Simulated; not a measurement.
## What other settings do to the phonons of YSb (model cell, started as NiAs type)

Aim: a phonon run on YSb (model cell, started as NiAs type) at the usual settings, then tests of other inputs against it.

Program: an electronic-structure code. Level of theory: DFT PBEsol, scalar-relativistic, plane waves, PAW. Results are calculated unless marked as measured.

The structure was built from a prototype and need not be the compound's stable phase.

## Step 1: The starting structure

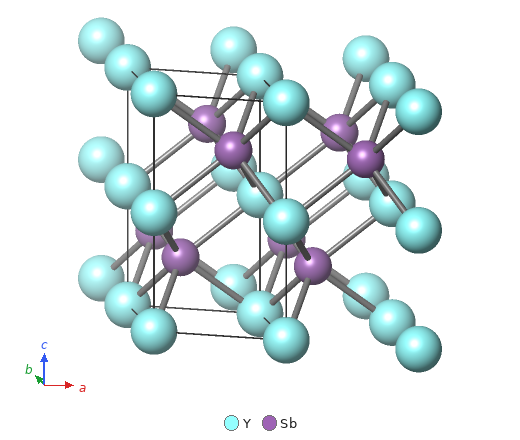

Start, viewed slightly off an axis; yttrium teal, antimony purple. 2×2×1 cells are drawn. Bonds to atoms that aren't drawn are left out. Some periodic images of atoms are drawn too.

Structure file:

```cif
data_structure
_symmetry_space_group_name_H-M 'P6_3/mmc'
_symmetry_Int_Tables_number 194
_cell_length_a 4.2905
_cell_length_b 4.2905
_cell_length_c 7.4084
_cell_angle_alpha 90.000
_cell_angle_beta 90.000
_cell_angle_gamma 120.000
_cell_volume 118.10
loop_
_atom_site_label
_atom_site_type_symbol
_atom_site_symmetry_multiplicity
_atom_site_Wyckoff_symbol
_atom_site_fract_x
_atom_site_fract_y
_atom_site_fract_z
_atom_site_occupancy
Y1 Y 2 a 0.00000 0.00000 0.00000 1
Sb1 Sb 2 c 0.33333 0.66667 0.25000 1
```

## Step 2: Modes at Γ

The cell comes from relaxations at this level that are not shown. The zone centre comes first: it holds the modes that light can see, as far as symmetry allows. No field response is asked, since the mesh shows no gap.

input.yaml

```yaml
crystal:
  lattice:
    - [4.2904556944, -2.8663e-06, 0.0]
    - [-2.145225365, 3.7156450583, 0.0]
    - [0.0, 0.0, 7.4083936114]
  atoms:
    - { symbol: "Y", position: [0.0, 0.0, 0.0] }
    - { symbol: "Y", position: [0.0, 0.0, 0.5] }
    - { symbol: Sb, position: [0.3333333333, 0.6666666667, 0.25] }
    - { symbol: Sb, position: [0.6666666667, 0.3333333333, 0.75] }
kpoints:
  mp_grid: { grid: [12, 12, 6] }
hamiltonian:
  xc: pbesol
scf:
  occupations: { method: methfessel_paxton, width: 0.15 }
output:
  eigenvalues: true
phonons:
  method: dfpt
```

Run with:

```bash
$ dft run input.yaml --threads 4 --pin off --max-ram 7168MiB --backend cpu --events-out ev --progress --plain --runs-dir out
```

Numbers of over 12 decimals in the logs are rounded to 6 here.

Log:

```text
Engine: dft, x86_64-unknown-linux-gnu
Pseudopotentials: kind: paw
Pseudopotential: Y, paw, valence charge 11, recommended cutoff 420 eV (normal), Y.paw
Pseudopotential: Sb, paw, valence charge 15, recommended cutoff 420 eV (normal), Sb.paw
Functional definition: PBEsol
  exchange = pbesol_x
  correlation = pbesol_c
Crystal: 4 atoms, lattice volume = 118.103 Å³
Basis set: ecut = 420 eV, 2311 PW (Γ), exchange–correlation on 60×60×100 points (8 copies of the dense FFT grid, shifted against one another)
Bands: 32, of which v1, the nominal top of the filled ones, is band 26 counted from 1 (25 counted from 0)
Symmetry: 24 space group operations
k-points: 242 of 864 (irreducible under 2 space group operations, time reversal used)
Non-local potential: Y, projectors of the file, l = 0: 3, l = 1: 2, l = 2: 2, l = 3: 1
Non-local potential: Sb, projectors of the file, l = 0: 2, l = 1: 2, l = 2: 2, l = 3: 2
PAW form: soft (Blöchl's): semilocal exchange-correlation on the pseudo side does not see the compensation charge
PAW frozen core: Y, regenerated for the run's functional, and the local potential with it (the file was generated under x = pbe(κ = 0.804, μ = 0.219515), c = pbe(β = 0.066725))
PAW frozen core: Sb, regenerated for the run's functional, and the local potential with it (the file was generated under x = pbe(κ = 0.804, μ = 0.219515), c = pbe(β = 0.066725))
PAW one-centre angular grid: Y, 590 points (default); XC on 64 Gauss nodes
PAW one-centre angular grid: Sb, 590 points (default); XC on 64 Gauss nodes
Initial density: superposition of atomic densities (neutral atoms: chi_scale 0, normalization atom), corrected by the library's trained network
Initial wavefunctions: pseudopotential atomic-orbital guess
Functional: x = pbesol(κ = 0.804, μ = 0.123457), c = pbesol(β = 0.046)
SCF iter   1: F=—  HF=-20410.826765 eV  |F-HF|=—  |Δ(HF+E_count)|=         —  Δρ=2.74e-3  dr2=5.13e-3  ethr=1.77e-3  ⟨swp⟩=6.0  Hψ=32779  notcnv=0
preconditioner: auto → Kerker (q_TF=auto, 2.380 Å⁻¹)  [metal: Δε(μ)=0.059 eV  Ē_g=5.929 eV  σ=0.150 eV  W_gap=0.31  n_scr=22 (ndim 8)  ℏωp=13.7 eV  f_vac=0.000  D(μ)=0.54/eV (n_scr^D=2)]
SCF iter   2: F=—  HF=-20410.826385 eV  |F-HF|=—  |Δ(HF+E_count)|=   3.80e-4  S|Δr|=    0.00e0  Δρ=1.46e-3  dr2=1.82e-3  ethr=9.86e-6  ⟨swp⟩=3.1  Hψ=16220  notcnv=0
SCF iter   3: F=—  HF=-20410.826192 eV  |F-HF|=—  |Δ(HF+E_count)|=   1.93e-4  S|Δr|=    0.00e0  Δρ=2.55e-4  dr2=1.02e-4  ethr=3.49e-6  ⟨swp⟩=2.7  Hψ=12964  notcnv=0
SCF iter   4: F=—  HF=-20410.826187 eV  |F-HF|=—  |Δ(HF+E_count)|=   4.85e-6  S|Δr|=    0.00e0  Δρ=5.33e-5  dr2=6.80e-6  ethr=1.97e-7  ⟨swp⟩=2.0  Hψ=9376  notcnv=0
SCF iter   5: F=—  HF=-20410.826186 eV  |F-HF|=—  |Δ(HF+E_count)|=   1.90e-6  S|Δr|=    0.00e0  Δρ=2.25e-5  dr2=7.74e-7  ethr=1.31e-8  ⟨swp⟩=2.0  Hψ=13260  notcnv=0
SCF iter   6: F=—  HF=-20410.826186 eV  |F-HF|=—  |Δ(HF+E_count)|=   1.07e-7  S|Δr|=    0.00e0  Δρ=7.69e-6  dr2=1.46e-7  ethr=1.49e-9  ⟨swp⟩=2.0  Hψ=12925  notcnv=0
SCF iter   7: F=—  HF=-20410.826186 eV  |F-HF|=—  |Δ(HF+E_count)|=   9.60e-9  S|Δr|=    0.00e0  Δρ=1.75e-6  dr2=5.51e-9  ethr=2.80e-10  ⟨swp⟩=2.0  Hψ=9378  notcnv=0
SCF iter   8: F=—  HF=-20410.826186 eV  |F-HF|=—  |Δ(HF+E_count)|=  2.15e-10  S|Δr|=    0.00e0  Δρ=3.88e-7  dr2=2.70e-10  ethr=1.06e-11  ⟨swp⟩=3.0  Hψ=12096  notcnv=0
SCF iter   9: F=—  HF=-20410.826186 eV  |F-HF|=—  |Δ(HF+E_count)|=  3.64e-11  S|Δr|=    0.00e0  Δρ=1.22e-7  dr2=3.19e-11  ethr=1.00e-12  ⟨swp⟩=1.7  Hψ=7978  notcnv=0
SCF iter  10: F=-20410.826186 eV  HF=-20410.826186 eV  |F-HF|=3.64e-12  |Δ(HF+E_count)|=  1.09e-11  S|Δr|=    0.00e0  Δρ=1.95e-8  dr2=7.18e-13  ethr=1.00e-12  ⟨swp⟩=10.0  Hψ=35526  notcnv=0
SCF 1 converged in 10 iterations: F = -20410.826186 eV  dr2 = 7.18e-13
  greatest PAW one-centre occupation: 0.996 electrons in one spin orbital (limit 2), on the Sb atom at site 3 (counted from 0), in its partial waves of l = 2
DFPT response loops at Γ: preconditioner auto → Kerker (q_TF=auto, 2.380 Å⁻¹) (partly filled bands, converged f_vac=0.000); β = 1.00, the filter's whole step (`scf.mixing.beta` (0.50) is not read by the response loops under this deck's `scf.mixing.preconditioner`; to damp them name `kerker` or `kerker_dos`, under which they read `scf.mixing.beta`, and type it under 1.00, their step now; both keys bind the ground state too); Broyden in place of MSR1
SCF converged after 10 iterations
Stability not checked: this state was not tested for a lower state beside it, because cold or Methfessel-Paxton smearing, or corrected tetrahedra, fill the levels in a way that the test cannot read (fill_not_monotonic; see scf.lower_state_search)
Free energy (F): -20410.826186 eV
Harris-Foulkes:  -20410.826186 eV  (|F-HF|=3.64e-12)
Internal energy: -20410.826808 eV  (E = F + TS)
E sigma→0 (E₀):  -20410.826341 eV
Entropy (-TS):   0.000622 eV (0.156 meV/atom)
Fermi energy:    9.901226 eV
--- Per-component energies (eV) ---
  E_band       = -544.229952
  E_kinetic    = 1028.718733
  E_local      = -4453.721792  (includes V_loc(G=0)·N_el)
  E_nonlocal   = 833.064865
  E_hartree    = 1872.165384
  E_xc         = -620.723343
  E_vxc        = -592.831125  (∫ρ·V_xc dr)
  E_paw        = -14549.610710  (= ΣΔE_a)
  E_vpaw       = -1103.791416  (= ΣTr[D̂ρ^β])
  E_aug_tail   = 0.000001  (compensation charges beyond the density's cutoff)
  E_ewald      = -4521.681205
  E_core_change = 0.961260  (= ΣΔE_core)
  E_smearing   = 0.000622  (= −TS)
  E_closure    = -0.000000  (closes the sum)
  Σ components = -20410.826186   (vs F -20410.826186, Δ=0.00e0)
--- Band table (eV; the first three rows and the last of 242) ---
  k-point 0: bands = [... 22 lower, 8.3641, 9.7486, 10.3616, 10.8371, 10.8371, 11.2382, 11.2382, 11.3517, ... 2 higher]
  k-point 1: bands = [... 22 lower, 8.4459, 9.2689, 10.2828, 10.2828, 10.5880, 11.3091, 11.3091, 11.8840, ... 2 higher]
  k-point 2: bands = [... 22 lower, 8.6892, 8.6892, 9.6271, 9.6271, 11.0511, 11.5138, 11.5138, 12.0998, ... 2 higher]
  k-point 241: bands = [... 22 lower, 7.9120, 7.9120, 8.3056, 8.3056, 11.1135, 11.1135, 12.3592, 12.3592, ... 2 higher]
--- Phonons (Γ-DFPT): 4 representative perturbations + reference, on 242 of 864 k-points (Σ response iterations 12) ---
  k mesh reduced under 2 symmetry operations, with k and −k counted as one. Each operation leaves every solved perturbation unchanged. A smaller set is not used because it would not reduce the number of displacements times k-points to solve
  ASR residual: 9.870e-5 → 0.000e0 eV/Å²; symmetrization residual: 1.112e-4 eV/Å²
  ASR residual per site (eV/Å²): 9.87e-5 9.87e-5 8.12e-5 8.12e-5
  Γ frequencies (cm⁻¹): 0.00 0.00 0.00 104.65 104.65 110.87 110.87 137.85 139.03 139.03 168.28 199.83
  non-analytic LO–TO correction: not included (Born effective charges unavailable; polar crystals: no LO–TO splitting at Γ)
```

The job ended after 64 s (4 threads of Intel Xeon 6975P-C (Granite Rapids), shared host; peak memory 3 GiB).

This step gave:

| Quantity | Value |
| --- | --- |
| volume per atom | 29.53 Å³ |
| gap on the k-mesh | 0 eV |
| sum-rule residual before enforcement | 9.87e-5 eV/Å² |
| point group | 6/mmm |
| highest optical mode at the zone centre (no LO-TO term) | 199.8 cm⁻¹ |
| lowest optical zone-centre mode | 104.7 cm⁻¹ |

Patterns of degenerate modes are one choice out of their space. Modes at Γ, with each element's share of the kinetic energy:

| mode | frequency (cm⁻¹) | symmetry | Y % | Sb % |
| --- | --- | --- | --- | --- |
| 1 | 0.0 | acoustic | 42 | 58 |
| 2 | 0.0 | acoustic | 42 | 58 |
| 3 | 0.0 | acoustic | 42 | 58 |
| 4 | 104.7 | E2g | 0 | 100 |
| 5 | 104.7 | E2g | 0 | 100 |
| 6 | 110.9 | E2u | 100 | 0 |
| 7 | 110.9 | E2u | 100 | 0 |
| 8 | 137.8 | B1g | 0 | 100 |
| 9 | 139.0 | E1u | 58 | 42 |
| 10 | 139.0 | E1u | 58 | 42 |
| 11 | 168.3 | A2u | 58 | 42 |
| 12 | 199.8 | B2u | 100 | 0 |

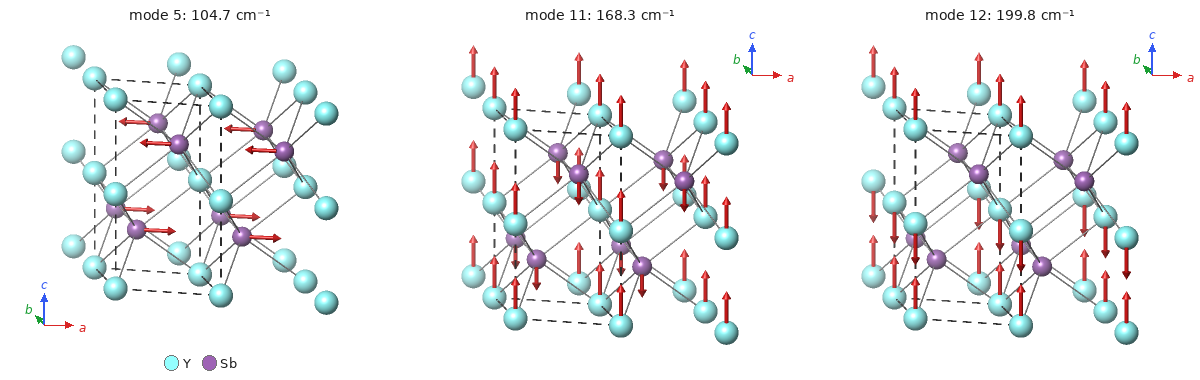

Displacement patterns of modes 5, 11 and 12 at Γ; arrows are exaggerated. Bonds to atoms that aren't drawn are left out. 2×2×1 cells are drawn. Some periodic images of atoms are drawn too.

Before it was imposed, the acoustic sum rule was missed by 9.9e-5 eV/Å². Small misses are needed for a sound result but don't prove that mesh and cutoff are converged. The lowest optical mode is real, 105 cm⁻¹.

## Step 3: The dispersion

The mesh has a single point along some directions, so zone-edge points there are not solved. Linear response on a 2×2×1 q mesh gives force constants as far as a supercell of that size would.

input.yaml, as its differences from that of step 2:

```diff
@@ -20 +20,9 @@
   method: dfpt
+  qmesh: [2, 2, 1]
+  temperatures: { t_max: 1000, t_step: 50 }
+  qpath:
+    path:
+      - [[0.0, 0.0, 0.0], [0.5, 0.0, 0.0], [0.33333333, 0.33333333, 0.0], [0.0, 0.0, 0.0], [0.0, 0.0, 0.5], [0.5, 0.0, 0.5], [0.33333333, 0.33333333, 0.5], [0.0, 0.0, 0.5]]
+      - [[0.5, 0.0, 0.5], [0.5, 0.0, 0.0]]
+      - [[0.33333333, 0.33333333, 0.5], [0.33333333, 0.33333333, 0.0]]
+    npoints: 10
```

Log:

```text
[...]
Crystal: 4 atoms, lattice volume = 118.103 Å³
Basis set: ecut = 420 eV, 2311 PW (Γ), exchange–correlation on 60×60×100 points (8 copies of the dense FFT grid, shifted against one another)
Bands: 32, of which v1, the nominal top of the filled ones, is band 26 counted from 1 (25 counted from 0)
Symmetry: 24 space group operations
k-points: 76 of 864
[...]
SCF iter   1: F=—  HF=-20410.826966 eV  |F-HF|=—  |Δ(HF+E_count)|=         —  Δρ=2.75e-3  dr2=5.19e-3  ethr=1.77e-3  ⟨swp⟩=6.0  Hψ=10404  notcnv=0
[...]
SCF iter  10: F=-20410.826186 eV  HF=-20410.826186 eV  |F-HF|=3.64e-12  |Δ(HF+E_count)|=    0.00e0  S|Δr|=    0.00e0  Δρ=2.10e-8  dr2=7.99e-13  ethr=1.00e-12  ⟨swp⟩=9.8  Hψ=11100  notcnv=0
SCF 1 converged in 10 iterations: F = -20410.826186 eV  dr2 = 7.99e-13
[...]
phonons: the bands overlap, so this run is a metal and interpolates without the dipole-dipole term. If the crystal is really an insulator or semiconductor, its LO-TO splitting is missing
NSCF: frozen V_eff on 76 k-points
[...]
DFPT response loops at q = (0, 0, 0) (fractional): preconditioner auto → Kerker (q_TF=auto, 2.380 Å⁻¹) (partly filled bands, converged f_vac=0.000); β = 1.00, the filter's whole step (`scf.mixing.beta` (0.50) is not read by the response loops under this deck's `scf.mixing.preconditioner`; to damp them name `kerker` or `kerker_dos`, under which they read `scf.mixing.beta`, and type it under 1.00, their step now; both keys bind the ground state too); Broyden in place of MSR1
[...]
SCF converged after 10 iterations
[...]
Free energy (F): -20410.826186 eV
[...]
Internal energy: -20410.826808 eV  (E = F + TS)
E sigma→0 (E₀):  -20410.826341 eV
Entropy (-TS):   0.000622 eV (0.156 meV/atom)
Fermi energy:    9.901226 eV
[...]
--- Band table (eV; the first three rows and the last of 76) ---
  k-point 0: bands = [... 22 lower, 8.3641, 9.7486, 10.3616, 10.8371, 10.8371, 11.2382, 11.2382, 11.3517, ... 2 higher]
  k-point 1: bands = [... 22 lower, 8.4459, 9.2689, 10.2828, 10.2828, 10.5880, 11.3091, 11.3091, 11.8840, ... 2 higher]
  k-point 2: bands = [... 22 lower, 8.6892, 8.6892, 9.6271, 9.6271, 11.0511, 11.5138, 11.5138, 12.0998, ... 2 higher]
  k-point 75: bands = [... 22 lower, 7.3758, 7.3758, 8.1476, 8.1476, 11.3269, 11.3269, 12.3695, 12.3695, ... 2 higher]
--- Phonons (Γ-DFPT): 4 representative perturbations + reference (Σ response iterations 12) ---
  ASR residual: 1.079e-4 → 0.000e0 eV/Å²; symmetrization residual: 3.003e-5 eV/Å²
  ASR residual per site (eV/Å²): 8.33e-5 8.33e-5 1.08e-4 1.08e-4
[...]
--- Phonons (arbitrary-q DFPT): 2 irreducible q on the 2×2×1 mesh ---
  q = [0.0000, 0.0000, 0.0000] (star 1, of the zone-centre solve; hermiticity 6.53e-6, symmetrization 2.98e-7): -0.00 -0.00 0.00 104.65 104.65 110.87 110.87 137.85 139.02 139.02 168.28 199.83
  q = [0.0000, -0.5000, 0.0000] (star 3, 6 solved perturbations in 1878 linear systems a pass and spin channel, the states on 436 of 864 k-point pairs; hermiticity 2.92e-6, symmetrization 9.29e-7): 58.56 70.73 88.54 111.44 113.55 121.77 122.97 128.67 137.84 166.44 169.49 183.04
  sum rule: each row above includes the acoustic sum rule's correction from the zone centre's row sums; it moved no ω² by more than (0.50 cm⁻¹)²
  mesh force constants: q→R imaginary residual 1.43e-17; ASR residual 1.079e-4 → 0.000e0 eV/Å²; symmetrization residual 8.882e-15 eV/Å²
  interpolated dispersion: 93 rows × 12 modes
  density of states and harmonic sums: on the 18×18×9 q-mesh, interpolated from the force constants of a 2×2×1 supercell (no non-analytic term)
  largest difference from the sums on the solved wave vectors: F 1.60e-1 eV, S 2.25e-4 and C_V 6.45e-5 eV/K
  zero-point energy: 0.089706 eV/cell   skipped modes (ω ≤ 0): 3   left out of the sums: 8.57e-5 of the cell's modes: C_V's classical limit lies that fraction below 3 k_B per atom; for a crystal, a wire or a layer, F and S can be off by more, and a phonons.interpolated_qmesh denser along its periods is the remedy for the sampling
```

Run time: 2.7 min. Hardware: 4 threads; peak memory 3.7 GiB.

Numbers from this step:

```
sum-rule residual before enforcement                          : 1.08e-4 eV/Å²
lowest mode on the q mesh (acoustic modes at Γ apart)         : 58.56 cm⁻¹
highest frequency at a solved wavevector (no LO-TO term at Γ) : 199.8 cm⁻¹
```

Frequencies (cm⁻¹) solved at each irreducible wavevector; negative means imaginary. Frequencies by wavevector, by row:

```
q in reciprocal lattice units  star  mode 1  mode 2  mode 3  mode 4  mode 10  mode 11  mode 12
                        0 0 0     1       0       0       0   104.7      139    168.3    199.8
                     0 -0.5 0     3    58.6    70.7    88.5   111.4    166.4    169.5      183
```

Symmetry leaves 2 wavevectors to solve. The lowest mode among them, the acoustic zeros apart, lies at q = (0, -0.5, 0) and is real, 58.6 cm⁻¹.

## Step 4: Test: one atom moved

The change under test: one atom moved. Away from rest the second derivatives are not those of a minimum. Against the base run the input also has no q mesh and a cap on SCF iterations.

input.yaml

```yaml
crystal:
  lattice:
    - [4.2904556944, -2.8663e-06, 0.0]
    - [-2.145225365, 3.7156450583, 0.0]
    - [0.0, 0.0, 7.4083936114]
  atoms:
    - { symbol: "Y", position: [0.0186460452, 1.44e-08, 0.0] }
    - { symbol: "Y", position: [0.0, 0.0, 0.5] }
    - { symbol: Sb, position: [0.3333333333, 0.6666666667, 0.25] }
    - { symbol: Sb, position: [0.6666666667, 0.3333333333, 0.75] }
kpoints:
  mp_grid: { grid: [12, 12, 6] }
hamiltonian:
  xc: pbesol
scf:
  occupations: { method: methfessel_paxton, width: 0.15 }
  max_iter: 70
output:
  eigenvalues: true
phonons:
  method: dfpt
```

Log:

```text
Engine: dft, x86_64-unknown-linux-gnu
Pseudopotentials: kind: paw
Pseudopotential: Y, paw, valence charge 11, recommended cutoff 420 eV (normal), Y.paw
Pseudopotential: Sb, paw, valence charge 15, recommended cutoff 420 eV (normal), Sb.paw
Functional definition: PBEsol
  exchange = pbesol_x
  correlation = pbesol_c
Crystal: 4 atoms, lattice volume = 118.103 Å³
Basis set: ecut = 420 eV, 2311 PW (Γ), exchange–correlation on 60×60×100 points (8 copies of the dense FFT grid, shifted against one another)
Bands: 32, of which v1, the nominal top of the filled ones, is band 26 counted from 1 (25 counted from 0)
Symmetry: 2 space group operations
k-points: 436 of 864 (irreducible under 1 space group operation, time reversal used)
Non-local potential: Y, projectors of the file, l = 0: 3, l = 1: 2, l = 2: 2, l = 3: 1
Non-local potential: Sb, projectors of the file, l = 0: 2, l = 1: 2, l = 2: 2, l = 3: 2
PAW form: soft (Blöchl's): semilocal exchange-correlation on the pseudo side does not see the compensation charge
PAW frozen core: Y, regenerated for the run's functional, and the local potential with it (the file was generated under x = pbe(κ = 0.804, μ = 0.219515), c = pbe(β = 0.066725))
PAW frozen core: Sb, regenerated for the run's functional, and the local potential with it (the file was generated under x = pbe(κ = 0.804, μ = 0.219515), c = pbe(β = 0.066725))
PAW one-centre angular grid: Y, 590 points (default); XC on 64 Gauss nodes
PAW one-centre angular grid: Sb, 590 points (default); XC on 64 Gauss nodes
Initial density: superposition of atomic densities (neutral atoms: chi_scale 0, normalization atom), corrected by the library's trained network
Initial wavefunctions: pseudopotential atomic-orbital guess
Functional: x = pbesol(κ = 0.804, μ = 0.123457), c = pbesol(β = 0.046)
SCF iter   1: F=—  HF=-20410.814494 eV  |F-HF|=—  |Δ(HF+E_count)|=         —  Δρ=2.74e-3  dr2=5.13e-3  ethr=1.77e-3  ⟨swp⟩=6.0  Hψ=59271  notcnv=0
preconditioner: auto → Kerker (q_TF=auto, 2.380 Å⁻¹)  [metal: Δε(μ)=0.078 eV  Ē_g=5.928 eV  σ=0.150 eV  W_gap=0.42  n_scr=22 (ndim 8)  ℏωp=13.7 eV  f_vac=0.000  D(μ)=0.52/eV (n_scr^D=2)]
SCF iter   2: F=—  HF=-20410.814055 eV  |F-HF|=—  |Δ(HF+E_count)|=   4.40e-4  S|Δr|=    0.00e0  Δρ=1.47e-3  dr2=1.81e-3  ethr=9.86e-6  ⟨swp⟩=3.1  Hψ=29370  notcnv=0
SCF iter   3: F=—  HF=-20410.813862 eV  |F-HF|=—  |Δ(HF+E_count)|=   1.93e-4  S|Δr|=    0.00e0  Δρ=2.54e-4  dr2=1.01e-4  ethr=3.49e-6  ⟨swp⟩=2.5  Hψ=22875  notcnv=0
SCF iter   4: F=—  HF=-20410.813857 eV  |F-HF|=—  |Δ(HF+E_count)|=   4.39e-6  S|Δr|=    0.00e0  Δρ=5.39e-5  dr2=6.89e-6  ethr=1.94e-7  ⟨swp⟩=2.0  Hψ=17090  notcnv=0
SCF iter   5: F=—  HF=-20410.813856 eV  |F-HF|=—  |Δ(HF+E_count)|=   1.65e-6  S|Δr|=    0.00e0  Δρ=2.24e-5  dr2=7.56e-7  ethr=1.33e-8  ⟨swp⟩=2.0  Hψ=23877  notcnv=0
SCF iter   6: F=—  HF=-20410.813860 eV  |F-HF|=—  |Δ(HF+E_count)|=   4.20e-6  S|Δr|=    0.00e0  Δρ=7.57e-6  dr2=1.43e-7  ethr=1.45e-9  ⟨swp⟩=2.0  Hψ=23241  notcnv=0
SCF iter   7: F=—  HF=-20410.813860 eV  |F-HF|=—  |Δ(HF+E_count)|=   1.03e-8  S|Δr|=    0.00e0  Δρ=1.83e-6  dr2=6.27e-9  ethr=2.74e-10  ⟨swp⟩=2.0  Hψ=16893  notcnv=0
SCF iter   8: F=—  HF=-20410.813860 eV  |F-HF|=—  |Δ(HF+E_count)|=  1.09e-10  S|Δr|=    0.00e0  Δρ=3.72e-7  dr2=2.35e-10  ethr=1.21e-11  ⟨swp⟩=3.0  Hψ=21830  notcnv=0
SCF iter   9: F=—  HF=-20410.813860 eV  |F-HF|=—  |Δ(HF+E_count)|=  4.73e-11  S|Δr|=    0.00e0  Δρ=1.26e-7  dr2=3.21e-11  ethr=1.00e-12  ⟨swp⟩=1.2  Hψ=13623  notcnv=0
SCF iter  10: F=-20410.813860 eV  HF=-20410.813860 eV  |F-HF|=7.28e-12  |Δ(HF+E_count)|=  1.46e-11  S|Δr|=    0.00e0  Δρ=2.40e-8  dr2=9.66e-13  ethr=1.00e-12  ⟨swp⟩=10.2  Hψ=64108  notcnv=0
SCF 1 converged in 10 iterations: F = -20410.813860 eV  dr2 = 9.66e-13
[...]
DFPT response loops at Γ: preconditioner auto → Kerker (q_TF=auto, 2.380 Å⁻¹) (partly filled bands, converged f_vac=0.000); β = 1.00, the filter's whole step (`scf.mixing.beta` (0.50) is not read by the response loops under this deck's `scf.mixing.preconditioner`; to damp them name `kerker` or `kerker_dos`, under which they read `scf.mixing.beta`, and type it under 1.00, their step now; both keys bind the ground state too); Broyden in place of MSR1
```

Wall time 1.9 min (4 threads); peak memory 4.4 GiB.

The run was cut off at the time limit after its SCF cycle had converged; no result of it is taken.

The program's message: “Warning: RAYON_”

The fault put into the input: an atom off its rest position.

(Part 1 of 2 ends here.)

[Logs are printed without paths, hosts, clocks, repeated set-up lines and the standing remarks that a program may print on its own settings, such as how far it seeks lower states.]

[Hosts, paths, dates, database ids (printed as entryN), source tags and the programs' standing remarks are cut or masked in the printed files.]
